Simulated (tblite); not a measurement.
# Run report: C5H14N2Si, geometry relaxation (part 1 of 2)

The run: geometry relaxation of C5H14N2Si. Method and program: GFN2-xTB geometry optimisation, gas phase (tblite 0.8.0).

It belongs to a series of runs on one base structure; here: H on C replaced by CH2NH2.

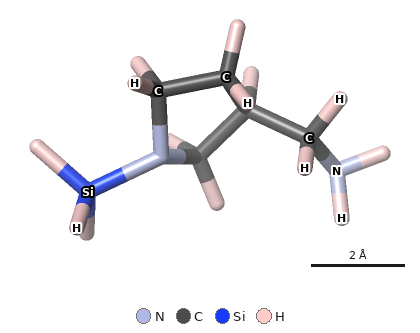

**Figure 1.** The structure as given in the input (stick view, seen at a tilt).

### Results in brief

| quantity | value |
| --- | --- |
| outcome | converged |
| total energy | −692.3603 eV |
| hardware | 1 CPU thread, shared host |
| wall time | 1.1 s |
| peak memory | 0.18 GiB |

### The input
```
{"job": {"kind": "relax", "xc": "GFN2-xTB", "basis": "xTB"}, "charge": 0, "multiplicity": 1}
N     -2.749500     1.215100    -0.199700
C     -2.000000     0.230300     0.476500
C     -0.917300    -0.432900    -0.333300
C     -0.260100    -1.428500     0.591100
C      1.178400    -1.280200     0.175000
N      1.251900     0.187400     0.154600
Si     2.845500     0.792400    -0.299200
C      0.185200     0.529500    -0.733700
H     -2.639100     2.181100     0.204000
H     -3.777200     0.971000    -0.059700
H     -2.689800    -0.587500     0.811000
H     -1.576600     0.657000     1.423300
H     -1.329400    -0.987800    -1.172800
H     -0.664700    -2.453100     0.451400
H     -0.381700    -1.019600     1.621600
H      1.885500    -1.704000     0.920900
H      1.276700    -1.699300    -0.845600
H      2.715600     1.909700    -1.202000
H      3.529300     1.250500     0.941100
H      3.716000    -0.232500    -0.888600
H     -0.120000     1.600600    -0.669100
H      0.510800     0.320500    -1.768400
```

The first line tells a small driver script what to run in tblite; the rest is the geometry in Å.

Launch command:
```bash
OMP_NUM_THREADS=1 python <driver script> task.json out
```

### What the program printed
```
step      E/eV     max force
  0    -691.44078    3.308
  1    -691.72546    0.925
  2    -691.79641    0.692
  3    -691.88627    0.599
  4    -691.93353    0.499
  5    -691.98141    0.501
  6    -692.00781    0.389
  7    -692.03091    0.255
  8    -692.04787    0.311
  9    -692.06514    0.255
 10    -692.08486    0.322
 11    -692.10850    0.386
 12    -692.13127    0.317
 13    -692.14593    0.214
 14    -692.15262    0.155
 15    -692.15803    0.164
 16    -692.16475    0.193
 17    -692.17097    0.172
 18    -692.17522    0.128
 19    -692.17784    0.114
 20    -692.18003    0.115
 21    -692.18233    0.118
 22    -692.18460    0.093
 23    -692.18677    0.102
 24    -692.18900    0.102
 25    -692.19133    0.119
 26    -692.19356    0.103
 27    -692.19552    0.080
 28    -692.19741    0.093
 29    -692.19945    0.096
 30    -692.20155    0.125
 31    -692.20371    0.125
 32    -692.20613    0.108
 33    -692.20896    0.138
 34    -692.21213    0.150
 35    -692.21561    0.144
 36    -692.21961    0.135
 37    -692.22485    0.164
 38    -692.23169    0.211
 39    -692.23868    0.222
 40    -692.19845    1.243
 41    -692.24637    0.154
 42    -692.25048    0.147
 43    -692.26142    0.445
 44    -692.26809    0.176
 45    -692.27474    0.137
 46    -692.28358    0.164
 47    -692.28797    0.194
 48    -692.29532    0.163
 49    -692.30044    0.127
 50    -692.30377    0.120
 51    -692.30539    0.138
 52    -692.30736    0.113
 53    -692.30957    0.071
 54    -692.31112    0.075
 55    -692.31223    0.071
 56    -692.31334    0.066
 57    -692.31451    0.068
 58    -692.31574    0.073
 59    -692.31690    0.085
 60    -692.31801    0.078
 61    -692.31902    0.055
 62    -692.31981    0.063
 63    -692.32041    0.060
 64    -692.32090    0.046
 65    -692.32137    0.046
 66    -692.32183    0.044
 67    -692.32226    0.077
 68    -692.32269    0.053
 69    -692.32312    0.043
 70    -692.32353    0.038
 71    -692.32378    0.033
 72    -692.32411    0.035
 73    -692.32439    0.034
 74    -692.32468    0.034
 75    -692.32491    0.030
 76    -692.32512    0.029
 77    -692.32534    0.034
 78    -692.32558    0.034
 79    -692.32585    0.041
 80    -692.32614    0.050
 81    -692.32652    0.059
 82    -692.32706    0.068
 83    -692.32778    0.074
 84    -692.32867    0.067
 85    -692.32974    0.106
 86    -692.33106    0.122
 87    -692.33265    0.107
 88    -692.33425    0.093
 89    -692.33554    0.073
 90    -692.33651    0.085
 91    -692.33726    0.092
 92    -692.33834    0.131
 93    -692.33974    0.085
 94    -692.34245    0.069
 95    -692.34321    0.061
 96    -692.34425    0.060
 97    -692.34482    0.056
 98    -692.34543    0.052
 99    -692.34601    0.045
100    -692.34654    0.049
101    -692.34709    0.040
102    -692.34763    0.046
103    -692.34807    0.049
104    -692.34846    0.046
105    -692.34893    0.054
106    -692.34952    0.046
107    -692.35017    0.076
108    -692.35083    0.065
109    -692.35151    0.046
110    -692.35192    0.042
111    -692.35230    0.028
112    -692.35254    0.033
113    -692.35270    0.030
114    -692.35284    0.046
115    -692.35308    0.047
116    -692.35347    0.057
117    -692.35399    0.049
118    -692.35452    0.053
119    -692.35495    0.049
120    -692.35542    0.046
121    -692.35602    0.056
122    -692.35662    0.061
123    -692.35719    0.056
124    -692.35767    0.046
125    -692.35810    0.048
126    -692.35850    0.045
127    -692.35881    0.035
128    -692.35903    0.028
129    -692.35927    0.027
130    -692.35952    0.038
131    -692.35973    0.034
132    -692.35987    0.026
133    -692.35997    0.021
134    -692.36005    0.026
135    -692.36012    0.025
136    -692.36017    0.015
137    -692.36020    0.012
138    -692.36023    0.010
139    -692.36025    0.012
140    -692.36027    0.010
```

### Trajectory as extended XYZ (Å, eV, eV/Å), 10 of the 141 frames kept, from step=0 to step=140
```
22
Properties=species:S:1:pos:R:3:forces:R:3 step=0 energy=-691.44078
N    -2.7495    1.2151   -0.1997   -2.7850   1.7700  -0.2260
C    -2.0000    0.2303    0.4765   -0.4420  -0.7450   1.8930
C    -0.9173   -0.4329   -0.3333   -0.7520  -0.0080  -0.0690
C    -0.2601   -1.4285    0.5911   -0.0670  -0.7610   0.5970
C     1.1784   -1.2802    0.1750    0.2780   0.2230   0.8450
N     1.2519    0.1874    0.1546    2.1580  -0.2450  -0.3790
Si    2.8455    0.7924   -0.2992    0.0980  -0.0240   1.1040
C     0.1852    0.5295   -0.7337   -0.2790   0.6270  -0.7480
H    -2.6391    2.1811    0.2040   -0.0160  -1.2940  -0.5630
H    -3.7772    0.9710   -0.0597    1.5300   0.7610  -0.5150
H    -2.6898   -0.5875    0.8110    0.4260   0.3120  -0.0950
H    -1.5766    0.6570    1.4233    0.1340  -0.3600  -0.5030
H    -1.3294   -0.9878   -1.1728   -0.2340   0.3590  -0.3140
H    -0.6647   -2.4531    0.4514    0.2340   0.6050   0.4520
H    -0.3817   -1.0196    1.6216    0.1690  -0.8870  -0.4820
H     1.8855   -1.7040    0.9209   -0.2480   0.2140  -0.7530
H     1.2767   -1.6993   -0.8456    0.4280  -0.0650   0.4270
H     2.7156    1.9097   -1.2020   -0.0850   0.2500  -0.2780
H     3.5293    1.2505    0.9411   -0.3080  -0.1670  -0.2460
H     3.7160   -0.2325   -0.8886   -0.1080  -0.0010  -0.1160
H    -0.1200    1.6006   -0.6691    0.2730  -0.7660   0.0750
H     0.5108    0.3205   -1.7684   -0.4040   0.2030  -0.1050
22
Properties=species:S:1:pos:R:3:forces:R:3 step=16 energy=-692.16475
N    -2.8236    1.2331   -0.2435    0.0480  -0.0400   0.0500
C    -2.0819    0.2619    0.5669   -0.0940   0.0840   0.0180
C    -0.9719   -0.4208   -0.2518   -0.0340  -0.0540   0.0810
C    -0.2231   -1.4765    0.5785    0.0980  -0.0530   0.1030
C     1.2393   -1.3231    0.1660    0.0180  -0.0700   0.0280
N     1.3720    0.0826   -0.1227    0.0660  -0.0730   0.0330
Si    2.9126    0.8124   -0.3071    0.0440   0.0280   0.1080
C     0.1450    0.5108   -0.7606    0.0210   0.0410  -0.0260
H    -2.6220    2.1833    0.0458    0.0480  -0.0730  -0.0780
H    -3.8258    1.1013   -0.1692    0.0970  -0.0330   0.0220
H    -2.7663   -0.5261    0.9092    0.0960   0.0590  -0.0210
H    -1.6513    0.7358    1.4605    0.0640  -0.0660  -0.0780
H    -1.4556   -0.8844   -1.1124   -0.0290  -0.0400  -0.0280
H    -0.5776   -2.4934    0.4162   -0.0900   0.0630  -0.0100
H    -0.3127   -1.2400    1.6388   -0.0680  -0.0040   0.0470
H     1.9377   -1.6162    0.9522   -0.0390   0.0210   0.0330
H     1.4602   -1.9454   -0.7155   -0.0600   0.0320  -0.0590
H     2.7568    1.9847   -1.1589   -0.0350   0.0740  -0.0210
H     3.4388    1.1984    1.0162   -0.0730  -0.0700  -0.0670
H     3.8546   -0.1271   -0.9292    0.0490   0.0140  -0.0200
H    -0.0316    1.5582   -0.5347   -0.1200   0.1090   0.0710
H     0.2158    0.4096   -1.8463   -0.0060   0.0510  -0.1860
22
Properties=species:S:1:pos:R:3:forces:R:3 step=31 energy=-692.20371
N    -2.7933    1.1935   -0.2793   -0.0460  -0.0110   0.0060
C    -2.0528    0.2653    0.5662    0.0150  -0.0080  -0.0130
C    -0.9735   -0.4472   -0.2553    0.0540  -0.0040   0.0290
C    -0.2280   -1.4847    0.5979    0.0720  -0.0060  -0.0070
C     1.2271   -1.3459    0.1566    0.0450  -0.0020  -0.0080
N     1.3717    0.0432   -0.2038   -0.0240  -0.0270  -0.0130
Si    2.8939    0.8202   -0.3058   -0.0610  -0.0230   0.0190
C     0.1208    0.5165   -0.7631    0.0030  -0.0550  -0.0100
H    -2.5080    2.1501   -0.1126   -0.0250  -0.0290  -0.0560
H    -3.7903    1.1253   -0.1292   -0.0200   0.0560   0.0500
H    -2.7238   -0.4979    0.9737   -0.0380   0.0440  -0.0420
H    -1.5688    0.7691    1.4151   -0.0340  -0.0040  -0.0070
H    -1.4563   -0.9292   -1.1105    0.0090   0.0510   0.0760
H    -0.6001   -2.4973    0.4454   -0.0200   0.0480   0.0210
H    -0.3284   -1.2344    1.6564    0.0400   0.0030  -0.0420
H     1.9399   -1.5945    0.9442   -0.0160  -0.0540   0.0140
H     1.4221   -2.0089   -0.7014    0.0060   0.0380  -0.0140
H     2.6969    2.0336   -1.0914   -0.0250   0.0610   0.0280
H     3.3639    1.1151    1.0553    0.0200   0.0090   0.0140
H     3.8979   -0.0240   -0.9649    0.0230  -0.0310  -0.0240
H    -0.0602    1.5445   -0.4337    0.0090  -0.1050  -0.0680
H     0.1389    0.5068   -1.8613    0.0130   0.0500   0.0490
22
Properties=species:S:1:pos:R:3:forces:R:3 step=47 energy=-692.28797
N    -2.8882    1.0922   -0.3269   -0.0300   0.0230  -0.0030
C    -2.0601    0.2677    0.5394    0.0330  -0.0680   0.0550
C    -0.9630   -0.4564   -0.2368    0.0310   0.0310  -0.0910
C    -0.1974   -1.4624    0.6362   -0.1100  -0.0060   0.0210
C     1.2232   -1.4162    0.0839   -0.0060   0.0500   0.0370
N     1.3892   -0.0359   -0.2904    0.0430   0.0470  -0.0540
Si    2.8513    0.8405   -0.2477    0.0740   0.0350  -0.0560
C     0.1259    0.4966   -0.7571    0.0590   0.0290  -0.0420
H    -2.3876    1.9159   -0.6539    0.0180  -0.1840   0.0580
H    -3.7038    1.4134    0.1855    0.0500   0.0180  -0.0500
H    -2.7052   -0.4943    0.9823   -0.1110   0.0170   0.0550
H    -1.5833    0.8293    1.3586   -0.0340   0.0700   0.0750
H    -1.4302   -0.9757   -1.0753   -0.0110   0.0010  -0.0400
H    -0.6453   -2.4503    0.6074    0.0130  -0.1390  -0.0810
H    -0.1933   -1.1347    1.6744    0.0110   0.1280   0.0760
H     1.9718   -1.6886    0.8273    0.0320  -0.0580   0.0290
H     1.3382   -2.0933   -0.7777   -0.0690   0.0770  -0.0150
H     2.5088    2.1570   -0.7881    0.0610  -0.0270  -0.0160
H     3.3539    0.9931    1.1226    0.0200  -0.0520   0.0790
H     3.8768    0.1615   -1.0518    0.0210   0.0460  -0.0040
H    -0.0014    1.5096   -0.3590   -0.0300  -0.0750  -0.1030
H     0.1093    0.5503   -1.8547   -0.0640   0.0340   0.0730
22
Properties=species:S:1:pos:R:3:forces:R:3 step=62 energy=-692.31981
N    -2.9123    1.0383   -0.3272   -0.0160   0.0240  -0.0170
C    -2.0771    0.2496    0.5636    0.0180   0.0000   0.0000
C    -0.9730   -0.4561   -0.2216   -0.0030  -0.0240   0.0090
C    -0.1944   -1.4465    0.6536    0.0210  -0.0070   0.0020
C     1.2112   -1.4002    0.0626    0.0340   0.0180   0.0100
N     1.3840   -0.0135   -0.2884   -0.0140   0.0270  -0.0190
Si    2.8612    0.8444   -0.2315    0.0100   0.0000  -0.0160
C     0.1141    0.5024   -0.7569   -0.0520   0.0030  -0.0030
H    -2.3499    1.7380   -0.8006   -0.0050  -0.0030  -0.0100
H    -3.6293    1.5268    0.1992    0.0080  -0.0310  -0.0050
H    -2.7179   -0.5077    1.0276   -0.0030   0.0280   0.0010
H    -1.6138    0.8434    1.3702   -0.0010   0.0230   0.0210
H    -1.4457   -0.9798   -1.0558    0.0280   0.0020  -0.0110
H    -0.6233   -2.4466    0.6491   -0.0120   0.0130  -0.0230
H    -0.1690   -1.0801    1.6816    0.0190  -0.0150   0.0010
H     1.9786   -1.7127    0.7699    0.0400  -0.0120   0.0120
H     1.2776   -2.0460   -0.8271   -0.0280   0.0140   0.0110
H     2.5500    2.1923   -0.7129    0.0090  -0.0480   0.0400
H     3.3546    0.8705    1.1523    0.0180  -0.0050   0.0170
H     3.9045    0.2388   -1.0759   -0.0520   0.0020  -0.0010
H    -0.0223    1.5196   -0.3809   -0.0100   0.0090   0.0010
H     0.0818    0.5445   -1.8527   -0.0080  -0.0180  -0.0180
```

Hardware: one thread of Arm Neoverse V1. The machine was shared with other jobs.
